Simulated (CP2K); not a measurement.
# Oxygen difluoride: bond lengths and angles

Oxygen difluoride (OF₂), its geometry optimised with PBE in CP2K.

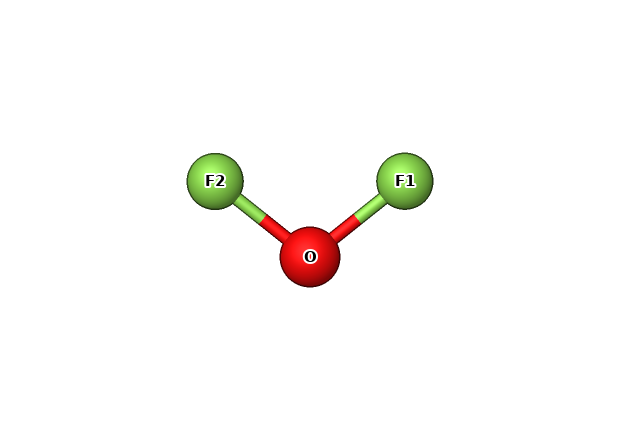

| bond | length (Å) |
| --- | --- |
| F1–O | 1.428 |
| O–F2 | 1.428 |

```
  angle  degrees
F1–O–F2    102.9
```

Run time: 67 s on 2 threads of Arm Neoverse N1, shared host (CP2K, relaxation, PBE, F2O, 3 atoms, basis TZV2P-MOLOPT).
